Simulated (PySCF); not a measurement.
```yaml
atoms:
  - { symbol: P, position_ang: [1.2400, -1.3013, -0.6193] }
  - { symbol: Se, position_ang: [1.8935, 0.7996, -1.1648] }
  - { symbol: P, position_ang: [0.1305, 1.8524, -0.2128] }
  - { symbol: Se, position_ang: [0.6616, 1.2056, 1.8923] }
  - { symbol: P, position_ang: [0.3555, -1.0112, 1.5437] }
  - { symbol: Se, position_ang: [-1.8669, -0.8137, 1.1395] }
  - { symbol: P, position_ang: [-1.6545, 0.4151, -0.7509] }
  - { symbol: Se, position_ang: [-0.6215, -1.2322, -1.9114] }
```

Geometry: PBE0-D3(BJ)/def2-SVP.

Computed with PBE0/def2-SVPD, SCF density, gas phase in PySCF.

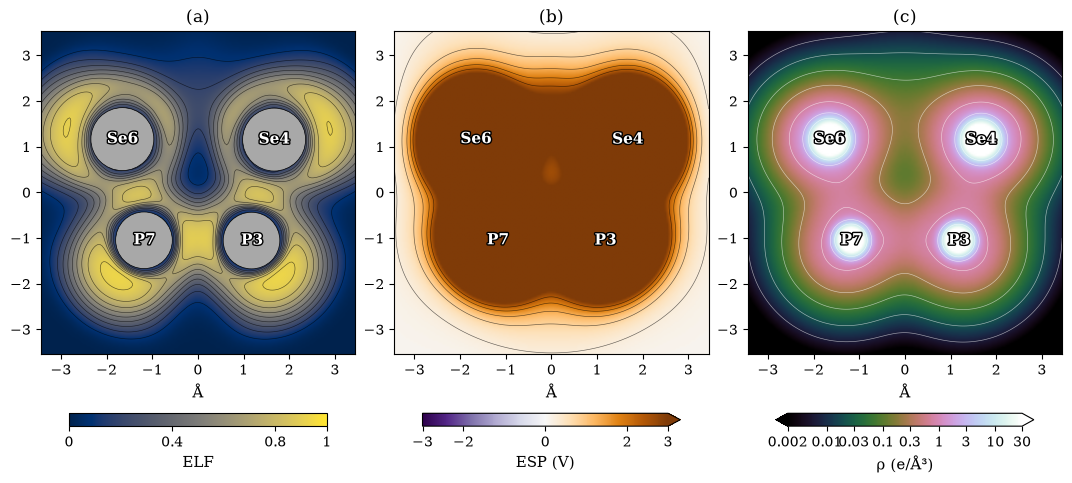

P₄Se₄ (P4Se4 realgar). (a) ELF; (b) molecular electrostatic potential; (c) total electron density on the plane of atoms Se4, P3 and P7. Grey discs cover the atomic cores in the ELF map.

Interpret the plot.

The section cuts through P and Se sites.
P–Se (2.27 Å): ρ at the midpoint is about 0.74 e/Å³; the ELF peaks at about 0.85 between the atoms; a covalent bond.
P–P (2.35 Å): the density is about 0.62 e/Å³ at the midpoint; the ELF peaks at about 0.90 between the atoms, as expected for a shared electron pair.
The ELF also peaks beside P7, P3, Se4 and Se6, away from the bonds: lone-pair regions.
The potential has no marked negative region in this plane.

Timing: a run of the TDDFT PBE0/def2-SVPD calculation behind this (8 atoms in its input) took 54 s of wall time on one thread of AMD EPYC 9R45, with a peak memory of 1.4 GiB. The host was shared with other jobs.
